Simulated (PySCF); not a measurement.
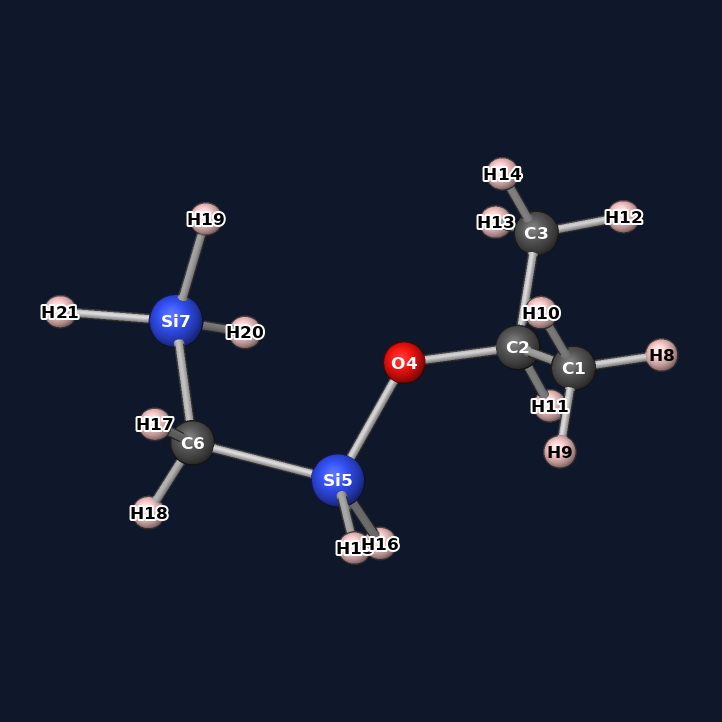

The questions are on Mulliken charges. Computed geometry: PBE0-D3(BJ)/def2-SVP optimisation. No frequency run is at hand to confirm it as a minimum. Level of theory: PBE0/pcSseg-1 in acetone (IEF-PCM) (PySCF 2.14.0).

List the Mulliken charges.

| atom | value (e) |
| --- | --- |
| C1 | −0.26 |
| C2 | −0.03 |
| C3 | −0.25 |
| O4 | −0.67 |
| Si5 | 0.86 |
| C6 | −0.87 |
| Si7 | 0.50 |
| H8 | 0.12 |
| H9 | 0.13 |
| H10 | 0.11 |
| H11 | 0.11 |
| H12 | 0.12 |
| H13 | 0.13 |
| H14 | 0.11 |
| H15 | −0.12 |
| H16 | −0.12 |
| H17 | 0.19 |
| H18 | 0.19 |
| H19 | −0.08 |
| H20 | −0.09 |
| H21 | −0.10 |

Mulliken values depend strongly on the basis set and can even reverse the polarity of a bond.

Run time: the PBE0/pcSseg-1 NMR shielding run behind this (21 atoms in its input) took 37 s on one thread of Arm Neoverse V1, with a peak memory of 1.1 GiB. The host was shared, so the time is rough.
